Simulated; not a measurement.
# SnGeSe2: a trial structure relaxed

Aim: relax a trial structure of SnGeSe2 and see where it ends.

Program: an electronic-structure code. Level of theory: DFT PBE, scalar-relativistic, plane waves, PAW. These are calculated values, not measurements.

1 further run of the same task is left out (it didn't finish).

## (1) The starting structure

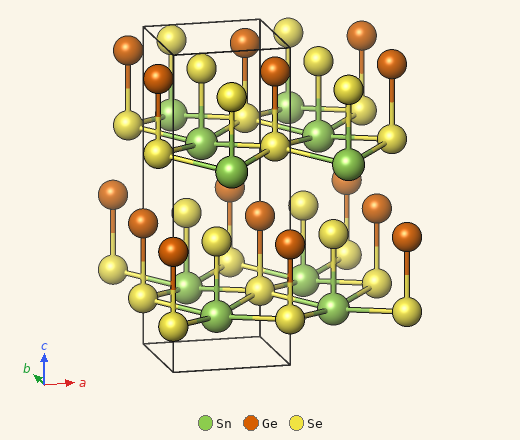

The starting structure, seen slightly off an axis (tin green, germanium orange, selenium yellow). 2×2×1 cells are drawn. Atoms on the faces are drawn again on the opposite ones. The cell drawn here is the conventional one.

Coordinates:

```
CELL_PARAMETERS angstrom
4.25021 0.00000 0.00000
0.00000 2.12117 5.76062
0.00000 -2.12117 5.76062
ATOMIC_POSITIONS crystal
Sn 0.50000 0.38000 0.38000
Ge 0.00000 0.62000 0.62000
Se 0.00000 0.85600 0.85600
Se 0.50000 0.14400 0.14400
```

The start is an ordering of an alloy on its end members' structure types: elements ordered on the sites of the SnSe type, Ge/Sn on Sn (Amm2, No. 38).

## (2) The guess as it stands, on a coarse mesh

input.yaml

```yaml
crystal:
  lattice:
    - [4.250209, 0.0, 0.0]
    - [0.0, 2.12116735, 5.76061809]
    - [0.0, -2.12116735, 5.76061809]
  atoms:
    - { symbol: Sn, position: [0.5, 0.38, 0.38] }
    - { symbol: Ge, position: [0.0, 0.62, 0.62] }
    - { symbol: Se, position: [0.0, 0.85600001, 0.85600001] }
    - { symbol: Se, position: [0.5, 0.14399999, 0.14399999] }
basis:
  ecutwfc: 420
kpoints:
  mp_grid: { grid: [4, 4, 4] }
hamiltonian:
  xc: pbe
scf:
  occupations: { method: gaussian, width: 0.1 }
  lower_state_search: "off"
output:
  forces: true
  stress: true
  eigenvalues: true
```

Launch:

```bash
$ dft run input.yaml --threads 1 --pin off --max-ram 2560MiB --backend cpu --events-out ev --progress --plain --runs-dir out
```

Output, cut to the lines that bear on the results:

```text
Warning: RAYON_NUM_THREADS=1 ignored (pool sized by the plan → 1); use --threads N
[...]
Pseudopotentials: kind: paw
Pseudopotential: Sn, paw, valence charge 14, recommended cutoff 420 eV (normal), Sn.paw
Pseudopotential: Ge, paw, valence charge 14, recommended cutoff 420 eV (normal), Ge.paw
Pseudopotential: Se, paw, valence charge 16, recommended cutoff 420 eV (normal), Se.paw
Functional definition: PBE
[...]
Crystal: 4 atoms, lattice volume = 103.869 Å³
Basis set: ecut = 420 eV, 2023 PW (Γ), exchange–correlation on 60×90×90 points (8 copies of the dense FFT grid, shifted against one another)
Bands: 36, of which v1, the nominal top of the filled ones, is band 30 counted from 1 (29 counted from 0)
Symmetry: 4 space group operations
Space group: Amm2 (ITA 38), of the structure as read, at distance tolerance 4.7e-5 Å
k-points: 21 of 64 (time reversal used)
[...]
SCF iter   1: F=—  HF=-21258.407161 eV  |F-HF|=—  |Δ(HF+E_count)|=         —  Δρ=1.33e-3  dr2=3.76e-3  ethr=1.77e-3  ⟨swp⟩=7.0  Hψ=3008  notcnv=0
[...]
SCF iter   7: F=-21258.405638 eV  HF=-21258.405638 eV  |F-HF|=3.93e-9  |Δ(HF+E_count)|=   1.29e-7  Δρ=3.20e-6  dr2=9.96e-9  ethr=1.67e-10  ⟨swp⟩=6.7  Hψ=2988  notcnv=0
[...]
SCF converged after 7 iterations
Free energy (F): -21258.405638 eV
[...]
E sigma→0 (E₀):  -21258.405513 eV
Entropy (-TS):   -0.000250 eV (-0.063 meV/atom)
Fermi energy:    8.232805 eV
[...]
--- Forces (eV/Å), atoms counted from 1 ---
  atom   1  Sn     0.00000000     0.00000000    -0.05428915
  atom   2  Ge     0.00000000     0.00000000     0.93473649
  atom   3  Se     0.00000000     0.00000000    -0.65892502
  atom   4  Se     0.00000000     0.00000000    -0.22150790
[...]
--- Stress (GPa, compression-positive) ---
       -2.745408       0.000000       0.000000
        0.000000      -2.590025       0.000000
        0.000000       0.000000      -2.123140
  P = ⅓ Tr σ = -2.4862 GPa (-24.862 kbar)
--- Band table (eV; the first three rows and the last of 21) ---
[...]
```

Wall time 6.7 s (1 thread of Intel Xeon Platinum 8488C (Sapphire Rapids), shared host); peak memory 0.41 GiB.

The probe gives pressure -2.5 GPa, largest force 0.93 eV/Å, gap on this mesh 0.28 eV. A cheap, loose relaxation comes first.

## (3) Rough relaxation on the coarse mesh

Edit input.yaml of step 2 so:

```diff
@@ -23 +23,6 @@
   eigenvalues: true
+relax:
+  adjacent_minimum: "off"
+  f_tol: 0.04
+  max_steps: 70
+  cell: { stress_tol: 0.4 }
```

Launch:

```bash
$ dft run input.yaml --threads 1 --pin off --max-ram 2560MiB --backend cpu --events-out ev --progress --plain --runs-dir out
```

Output:

```text
Warning: RAYON_NUM_THREADS=1 ignored (pool sized by the plan → 1); use --threads N
Engine: dft, x86_64-unknown-linux-gnu
Pseudopotentials: kind: paw
Pseudopotential: Sn, paw, valence charge 14, recommended cutoff 420 eV (normal), Sn.paw
Pseudopotential: Ge, paw, valence charge 14, recommended cutoff 420 eV (normal), Ge.paw
Pseudopotential: Se, paw, valence charge 16, recommended cutoff 420 eV (normal), Se.paw
Functional definition: PBE
  parameter kappa = 0.804
  parameter beta = 0.06672455060314922
  exchange = pbe_x(kappa = kappa, mu = beta*pi^2/3)
  correlation = pbe_c(beta = beta)
Crystal: 4 atoms, lattice volume = 103.869 Å³
Basis set: ecut = 420 eV, 2023 PW (Γ), exchange–correlation on 60×90×90 points (8 copies of the dense FFT grid, shifted against one another)
Bands: 36, of which v1, the nominal top of the filled ones, is band 30 counted from 1 (29 counted from 0)
Symmetry: 4 space group operations
Space group: Amm2 (ITA 38), of the structure as read, at distance tolerance 4.7e-5 Å
k-points: 21 of 64 (time reversal used)
Non-local potential: Sn, projectors of the file, l = 0: 2, l = 1: 2, l = 2: 2, l = 3: 2
Non-local potential: Ge, projectors of the file, l = 0: 2, l = 1: 2, l = 2: 3, l = 3: 1
Non-local potential: Se, projectors of the file, l = 0: 2, l = 1: 2, l = 2: 3, l = 3: 1
PAW form: soft (Blöchl's): semilocal exchange-correlation on the pseudo side does not see the compensation charge
PAW one-centre angular grid: Sn, 590 points (default); XC on 64 Gauss nodes
PAW one-centre angular grid: Ge, 590 points (default); XC on 64 Gauss nodes
PAW one-centre angular grid: Se, 590 points (default); XC on 64 Gauss nodes
Initial density: superposition of atomic densities (neutral atoms: chi_scale 0, normalization atom), corrected by the library's trained network
Initial wavefunctions: pseudopotential atomic-orbital guess
Functional: x = pbe(κ = 0.804, μ = 0.2195149727645171), c = pbe(β = 0.06672455060314922)
SCF iter   1: F=—  HF=-21258.407161 eV  |F-HF|=—  |Δ(HF+E_count)|=         —  Δρ=1.33e-3  dr2=3.76e-3  ethr=1.77e-3  ⟨swp⟩=7.0  Hψ=3008  notcnv=0
preconditioner: auto → Resta (q_TF=auto, 2.490 Å⁻¹)  ε∞=4.6  [insulator: Δε(μ)=0.306 eV  Ē_g=8.543 eV  σ=0.100 eV  W_gap=0.97  n_scr=26 (ndim 8)  ℏωp=16.3 eV  f_vac=0.002  D(μ)=0.03/eV (n_scr^D=0)  ε∞_Penn≈4.6]
SCF iter   2: F=—  HF=-21258.405518 eV  |F-HF|=—  |Δ(HF+E_count)|=   1.64e-3  Δρ=7.17e-4  dr2=8.54e-4  ethr=6.27e-6  ⟨swp⟩=2.0  Hψ=1542  notcnv=0
SCF iter   3: F=—  HF=-21258.405632 eV  |F-HF|=—  |Δ(HF+E_count)|=   1.13e-4  Δρ=2.87e-4  dr2=1.18e-4  ethr=1.42e-6  ⟨swp⟩=2.0  Hψ=1354  notcnv=0
SCF iter   4: F=—  HF=-21258.405639 eV  |F-HF|=—  |Δ(HF+E_count)|=   7.12e-6  Δρ=1.14e-4  dr2=1.49e-5  ethr=1.97e-7  ⟨swp⟩=2.0  Hψ=1354  notcnv=0
SCF iter   5: F=—  HF=-21258.405638 eV  |F-HF|=—  |Δ(HF+E_count)|=   1.27e-6  Δρ=3.76e-5  dr2=1.67e-6  ethr=2.48e-8  ⟨swp⟩=2.0  Hψ=1039  notcnv=0
SCF iter   6: F=—  HF=-21258.405638 eV  |F-HF|=—  |Δ(HF+E_count)|=   5.52e-8  Δρ=1.39e-5  dr2=2.12e-7  ethr=2.78e-9  ⟨swp⟩=2.0  Hψ=1144  notcnv=0
SCF iter   7: F=-21258.405638 eV  HF=-21258.405638 eV  |F-HF|=3.90e-9  |Δ(HF+E_count)|=   1.29e-7  Δρ=3.20e-6  dr2=9.94e-9  ethr=1.67e-10  ⟨swp⟩=8.6  Hψ=3368  notcnv=0
SCF 1 converged in 7 iterations: F = -21258.405638 eV  dr2 = 9.94e-9
relax step   1: F+E_penalty+E_count = -21258.40563768 eV  Δ(F+E_penalty+E_count) = +0.000e0 eV  max|allowed force component| = 9.347e-1 eV/Å  Δτ_max = 0.0000 Å  P = -2.486 GPa  Ω = 103.869 Å³  (7 SCF iters, dr2 threshold 1.00e-7 eV, accepted)
Crystal: 4 atoms, lattice volume = 100.120 Å³
Basis set: ecut = 420 eV, 1945 PW (Γ), exchange–correlation on 60×90×90 points (8 copies of the dense FFT grid, shifted against one another)
Initial density: handed on by an earlier stage of this run
Initial wavefunctions: those handed on with the density
iter 1 solved again at ethr=1.68e-4 eV; its pass at ethr=3.10e-3 eV (dr2=1.01e-1 eV) is discarded
SCF iter   1: F=—  HF=-21258.584581 eV  |F-HF|=—  |Δ(HF+E_count)|=         —  Δρ=8.46e-3  dr2=1.01e-1  ethr=1.68e-4  ⟨swp⟩=1.0  Hψ=4163  notcnv=0
preconditioner: auto → Resta (q_TF=auto, 2.505 Å⁻¹)  ε∞=4.5  [insulator: Δε(μ)=0.601 eV  Ē_g=8.898 eV  σ=0.100 eV  W_gap=1.00  n_scr=26 (ndim 8)  ℏωp=16.6 eV  f_vac=0.000  D(μ)=0.00/eV (n_scr^D=0)  ε∞_Penn≈4.5]
SCF iter   2: F=—  HF=-21258.561293 eV  |F-HF|=—  |Δ(HF+E_count)|=   2.33e-2  Δρ=4.16e-3  dr2=1.87e-2  ethr=1.68e-4  ⟨swp⟩=2.2  Hψ=1061  notcnv=0
SCF iter   3: F=—  HF=-21258.557185 eV  |F-HF|=—  |Δ(HF+E_count)|=   4.11e-3  Δρ=1.17e-3  dr2=1.47e-3  ethr=3.12e-5  ⟨swp⟩=2.0  Hψ=1215  notcnv=0
SCF iter   4: F=—  HF=-21258.556945 eV  |F-HF|=—  |Δ(HF+E_count)|=   2.39e-4  Δρ=4.19e-4  dr2=2.18e-4  ethr=2.45e-6  ⟨swp⟩=2.0  Hψ=1380  notcnv=0
SCF iter   5: F=—  HF=-21258.556957 eV  |F-HF|=—  |Δ(HF+E_count)|=   1.16e-5  Δρ=1.21e-4  dr2=1.56e-5  ethr=3.63e-7  ⟨swp⟩=2.0  Hψ=1402  notcnv=0
SCF iter   6: F=—  HF=-21258.556964 eV  |F-HF|=—  |Δ(HF+E_count)|=   6.85e-6  Δρ=3.94e-5  dr2=2.15e-6  ethr=2.60e-8  ⟨swp⟩=2.0  Hψ=1382  notcnv=0
SCF iter   7: F=-21258.556965 eV  HF=-21258.556965 eV  |F-HF|=4.64e-8  |Δ(HF+E_count)|=   1.08e-6  Δρ=1.52e-5  dr2=2.03e-7  ethr=6.67e-10  ⟨swp⟩=7.0  Hψ=3520  notcnv=0
SCF 2 converged in 7 iterations: F = -21258.556965 eV  dr2 = 2.03e-7
relax step   2: F+E_penalty+E_count = -21258.55696493 eV  Δ(F+E_penalty+E_count) = -1.513e-1 eV  max|allowed force component| = 1.084e-1 eV/Å  Δτ_max = 0.1945 Å  P = +1.147 GPa  Ω = 100.120 Å³  energy of the carried Pulay correction = +5.091e-4 eV  (7 SCF iters, dr2 threshold 4.00e-7 eV, accepted)
Crystal: 4 atoms, lattice volume = 102.662 Å³
Basis set: ecut = 420 eV, 1985 PW (Γ), exchange–correlation on 60×90×90 points (8 copies of the dense FFT grid, shifted against one another)
iter 1 solved again at ethr=5.56e-6 eV; its pass at ethr=3.10e-3 eV (dr2=3.34e-3 eV) is discarded
SCF iter   1: F=—  HF=-21258.565561 eV  |F-HF|=—  |Δ(HF+E_count)|=         —  Δρ=1.12e-3  dr2=3.29e-3  ethr=5.56e-6  ⟨swp⟩=1.2  Hψ=3869  notcnv=0
preconditioner: auto → Resta (q_TF=auto, 2.495 Å⁻¹)  ε∞=4.5  [insulator: Δε(μ)=0.713 eV  Ē_g=8.805 eV  σ=0.100 eV  W_gap=1.00  n_scr=26 (ndim 8)  ℏωp=16.4 eV  f_vac=0.002  D(μ)=0.00/eV (n_scr^D=0)  ε∞_Penn≈4.5]
SCF iter   2: F=—  HF=-21258.564825 eV  |F-HF|=—  |Δ(HF+E_count)|=   7.36e-4  Δρ=4.37e-4  dr2=4.77e-4  ethr=5.48e-6  ⟨swp⟩=2.0  Hψ=848  notcnv=0
SCF iter   3: F=—  HF=-21258.564722 eV  |F-HF|=—  |Δ(HF+E_count)|=   1.03e-4  Δρ=1.68e-4  dr2=4.07e-5  ethr=7.95e-7  ⟨swp⟩=2.2  Hψ=1268  notcnv=0
SCF iter   4: F=—  HF=-21258.564721 eV  |F-HF|=—  |Δ(HF+E_count)|=   9.88e-7  Δρ=7.64e-5  dr2=9.16e-6  ethr=6.78e-8  ⟨swp⟩=2.0  Hψ=1381  notcnv=0
SCF iter   5: F=—  HF=-21258.564722 eV  |F-HF|=—  |Δ(HF+E_count)|=   9.57e-7  Δρ=2.14e-5  dr2=4.84e-7  ethr=1.53e-8  ⟨swp⟩=2.0  Hψ=1386  notcnv=0
SCF iter   6: F=-21258.564723 eV  HF=-21258.564723 eV  |F-HF|=2.33e-8  |Δ(HF+E_count)|=   3.43e-7  Δρ=8.99e-6  dr2=9.80e-8  ethr=6.67e-10  ⟨swp⟩=5.5  Hψ=3233  notcnv=0
SCF 3 converged in 6 iterations: F = -21258.564723 eV  dr2 = 9.80e-8
relax step   3: F+E_penalty+E_count = -21258.56472270 eV  Δ(F+E_penalty+E_count) = -7.758e-3 eV  max|allowed force component| = 3.497e-2 eV/Å  Δτ_max = 0.0108 Å  P = -0.011 GPa  Ω = 102.662 Å³  energy of the carried Pulay correction = +1.618e-4 eV  (6 SCF iters, dr2 threshold 4.00e-7 eV, accepted)
Initial wavefunctions: pseudopotential atomic-orbital guess (no wavefunctions were taken with the density)
iter 1 solved again at ethr=8.91e-8 eV; its pass at ethr=3.10e-3 eV (dr2=5.34e-5 eV) is discarded
SCF iter   1: F=—  HF=-21258.563168 eV  |F-HF|=—  |Δ(HF+E_count)|=         —  Δρ=3.20e-4  dr2=2.38e-6  ethr=8.91e-8  ⟨swp⟩=3.1  Hψ=4936  notcnv=0
preconditioner: auto → Resta (q_TF=auto, 2.495 Å⁻¹)  ε∞=4.5  [insulator: Δε(μ)=0.696 eV  Ē_g=8.796 eV  σ=0.100 eV  W_gap=1.00  n_scr=26 (ndim 8)  ℏωp=16.4 eV  f_vac=0.002  D(μ)=0.00/eV (n_scr^D=0)  ε∞_Penn≈4.5]
SCF iter   2: F=—  HF=-21258.564231 eV  |F-HF|=—  |Δ(HF+E_count)|=   1.06e-3  Δρ=1.62e-4  dr2=6.19e-7  ethr=3.97e-9  ⟨swp⟩=2.0  Hψ=948  notcnv=0
SCF iter   3: F=—  HF=-21258.564586 eV  |F-HF|=—  |Δ(HF+E_count)|=   3.55e-4  Δρ=1.29e-5  dr2=2.38e-8  ethr=1.03e-9  ⟨swp⟩=2.0  Hψ=977  notcnv=0
SCF iter   4: F=—  HF=-21258.564588 eV  |F-HF|=—  |Δ(HF+E_count)|=   2.10e-6  Δρ=1.69e-6  dr2=3.88e-9  ethr=4.27e-12  ⟨swp⟩=5.7  Hψ=3373  notcnv=0
SCF iter   5: F=-21258.564588 eV  HF=-21258.564588 eV  |F-HF|=1.19e-9  |Δ(HF+E_count)|=   5.99e-9  Δρ=7.51e-7  dr2=9.35e-10  ethr=4.27e-12  ⟨swp⟩=4.0  Hψ=2677  notcnv=0
SCF 4 converged in 5 iterations: F = -21258.564588 eV  dr2 = 9.35e-10
relax step   4: F+E_penalty+E_count = -21258.56458795 eV  Δ(F+E_penalty+E_count) = +1.348e-4 eV  max|allowed force component| = 3.494e-2 eV/Å  Δτ_max = 0.0000 Å  P = -0.010 GPa  Ω = 102.662 Å³  stress off target by 6.72e-2 GPa  SCF on the basis re-selected at this cell (its energy is not comparable with the rows above)  (5 SCF iters)
basis re-selected at this cell: Δ(F+E_penalty+E_count) = +1.348e-4 eV, ΔP = +0.000 GPa vs the last step (what re-selecting the basis moved, of the pressure what is left beyond the Pulay correction that the steps carried, after the strain that the cell walked since its last selection, with what the two solves' SCF thresholds leave and, on support functions, any second-order correction that the steps lacked; it is no measure of the basis error at this ecutwfc). This SCF's stress stands 6.72e-2 GPa from its target on what of the cell is left free (relax.cell.stress_tol is 4.00e-1 GPa) and its largest allowed force component is 3.49e-2 eV/Å (relax.f_tol is 4.00e-2 eV/Å): within both
SCF converged after 5 iterations
Free energy (F): -21258.564588 eV
Harris-Foulkes:  -21258.564588 eV  (|F-HF|=1.19e-9)
Internal energy: -21258.564588 eV  (E = F + TS)
E sigma→0 (E₀):  -21258.564588 eV
Fermi energy:    8.471500 eV
--- Per-component energies (eV) ---
  E_band       = -1013.245447
  E_kinetic    = 529.738505
  E_local      = -8159.233104  (includes V_loc(G=0)·N_el)
  E_nonlocal   = -810.523632
  E_hartree    = 3999.182512
  E_xc         = -666.282939
  E_vxc        = -355.985870  (∫ρ·V_xc dr)
  E_paw        = -9970.427797  (= ΣΔE_a)
  E_vpaw       = -215.607033  (= ΣTr[D̂ρ^β])
  E_aug_tail   = -0.000824  (compensation charges beyond the density's cutoff)
  E_ewald      = -6181.017309
  E_smearing   = -0.000000  (= −TS)
  E_closure    = 0.000000  (closes the sum)
  Σ components = -21258.564588   (vs F -21258.564588, Δ=0.00e0)
--- Forces (eV/Å), atoms counted from 1 ---
  atom   1  Sn     0.00000000     0.00000000     0.00080793
  atom   2  Ge     0.00000000     0.00000000     0.03494272
  atom   3  Se     0.00000000     0.00000000    -0.03278771
  atom   4  Se     0.00000000     0.00000000    -0.00296292
  max |Σ_I F_I| component: 2.69e-8 eV/Å
--- Stress (GPa, compression-positive) ---
        0.064047       0.000000       0.000000
        0.000000      -0.027519       0.000000
        0.000000       0.000000      -0.067215
  P = ⅓ Tr σ = -0.0102 GPa (-0.102 kbar)
--- Band table (eV; the first three rows and the last of 21) ---
  k-point 0: bands = ["-39.1401", "-39.1349", "-39.1343", "-39.1328", "-39.1305", "-38.8571", "-38.8562", "-38.8460", "-38.8450", "-38.8441", "-16.3355", "-16.3333", "-16.2959", "-16.2939", "-16.2935", "-12.9821", "-12.9725", "-12.9434", "-12.9242", "-12.9229", "-5.5290", "-3.8553", "1.4907", "3.1609", "3.4750", "4.8940", "5.2211", "6.2501", "6.7829", "7.7822", "12.0511", "12.3830", "12.6409", "12.6773", "13.0562", "13.5448"]
  k-point 1: bands = ["-39.1401", "-39.1349", "-39.1343", "-39.1328", "-39.1304", "-38.8571", "-38.8561", "-38.8460", "-38.8450", "-38.8441", "-16.3344", "-16.3340", "-16.2952", "-16.2939", "-16.2939", "-12.9775", "-12.9763", "-12.9381", "-12.9255", "-12.9240", "-5.2022", "-3.8842", "0.7633", "1.8346", "4.0726", "5.4129", "6.0013", "7.0177", "7.2718", "7.8099", "10.2802", "10.8490", "11.4639", "11.8885", "12.4153", "12.9887"]
  k-point 2: bands = ["-39.1401", "-39.1349", "-39.1343", "-39.1328", "-39.1303", "-38.8571", "-38.8561", "-38.8460", "-38.8450", "-38.8441", "-16.3348", "-16.3334", "-16.2945", "-16.2943", "-16.2939", "-12.9824", "-12.9713", "-12.9319", "-12.9281", "-12.9238", "-4.6809", "-4.0764", "0.1139", "0.9568", "5.4272", "5.9428", "6.4229", "6.9644", "7.8191", "7.8863", "9.6062", "9.6579", "9.7865", "10.4844", "11.3225", "12.7149"]
  k-point 20: bands = ["-39.1401", "-39.1349", "-39.1343", "-39.1328", "-39.1303", "-38.8571", "-38.8561", "-38.8460", "-38.8450", "-38.8440", "-16.3348", "-16.3334", "-16.2947", "-16.2945", "-16.2935", "-12.9824", "-12.9718", "-12.9308", "-12.9298", "-12.9222", "-4.6436", "-4.0764", "0.0528", "0.5902", "6.3588", "6.3885", "6.8111", "6.9816", "7.5358", "7.5960", "9.3936", "10.0527", "10.2403", "10.6160", "10.7362", "11.0560"]
--- Relaxed structure (3 steps of the walk, 3 accepted, 1 SCFs on fresh bases) ---
  F+E_penalty+E_count = -21258.56458795 eV   max|allowed force component| = 3.494e-2 eV/Å   (the final SCF, on the basis selected at the relaxed cell)
  cell:  # Å, volume = 102.6624 Å³
    - [4.182575903598923, 0.0, 0.0]
    - [0.0, 2.0903242074861885, 5.8711577544852425]
    - [0.0, -2.0903242074861885, 5.8711577544852425]
  atoms:
    - { symbol: Sn, position: [0.5, 0.37232188908166014, 0.37232188908166014] }
    - { symbol: Ge, position: [0.0, 0.6377790173672728, 0.6377790173672728] }
    - { symbol: Se, position: [0.0, 0.8517078507396144, 0.8517078507396144] }
    - { symbol: Se, position: [0.5, 0.13819124281145256, 0.13819124281145256] }
```

Run time: 23 s. Hardware: 1 thread of Intel Xeon Platinum 8488C (Sapphire Rapids), shared host; peak memory 0.46 GiB.

The steps of the relaxation:

| step | E - E(step 1) (eV/cell) | largest force component (eV/Å) | pressure (GPa) | volume (Å³) |
| --- | --- | --- | --- | --- |
| 1 | 0.0000 | 0.9347 | -2.49 | 103.87 |
| 2 | -0.1513 | 0.1084 | 1.15 | 100.12 |
| 3 | -0.1591 | 0.0350 | -0.01 | 102.66 |
| 4 | -0.1590 | 0.0349 | -0.01 | 102.66 |

Step 1 is the start. Step 4 repeats the geometry before it on a plane-wave basis chosen anew for that cell, so its energy need not be comparable with the rows above.

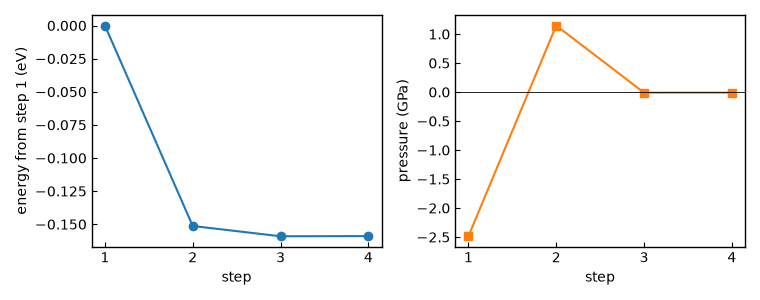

Energy and pressure along the relaxation.

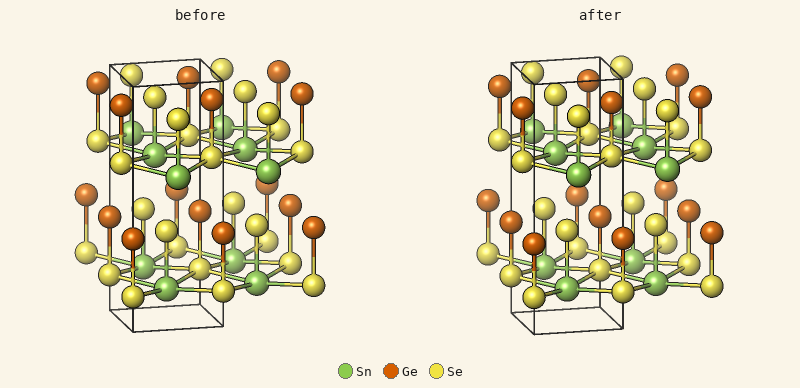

Before and after, at one scale.

Lengths and angles in the start's conventional setting:

|  | before | after | change |
| --- | --- | --- | --- |
| a (Å) | 4.250 | 4.183 | -1.6 % |
| b (Å) | 4.242 | 4.181 | -1.5 % |
| c (Å) | 11.521 | 11.742 | +1.9 % |
| volume (Å³/atom) | 25.97 | 25.67 | -1.2 % |
| shortest distance (Å) | 2.719 | 2.512 | -7.6 % |
| space group (0.01 Å) | Amm2 | Amm2 | same |

Forces and stress were held to the start's 4 operations: a distortion of lower symmetry was not tested.

(Part 1 of 2 ends here.)
